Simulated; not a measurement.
# Structure: 1T-HfS₂ bilayer

1T-HfS₂ bilayer; a = 3.614 Å in the plane. The picture shows the structure after relaxing cell and atoms with PBE with D3(BJ) dispersion.

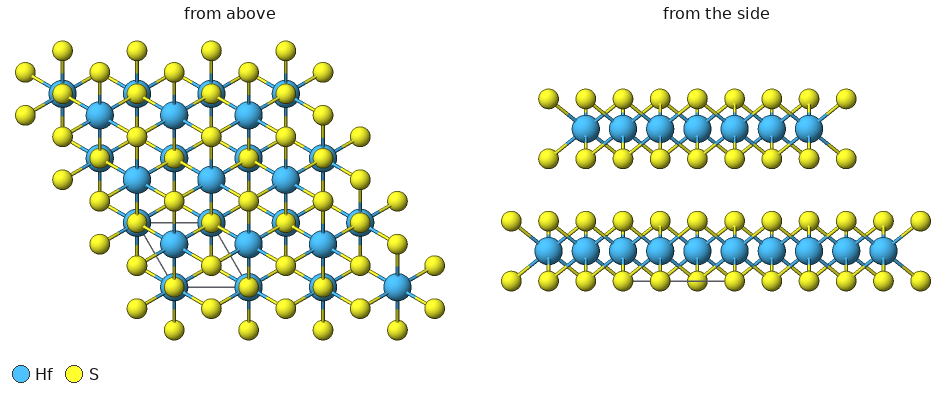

Two layers lie on one another. The gap between them, from the highest nuclei of one to the lowest of the next, measures 3.03 Å, and no bonds cross it. The closest atoms on its two sides are 3.68 Å apart. Around each Hf lie six S, at the corners of a regular octahedron, 2.54 Å away. Seen from above, the upper and lower neighbours of Hf show at different places, turned by about 60°, which tells the octahedron from a prism.

Measured cost: 2.1 min on 4 threads of Arm Neoverse N1, shared host (cell relaxation, PBE-D3(BJ), HfS2, 6 atoms, k-mesh 12×12×1, cutoff 420 eV).
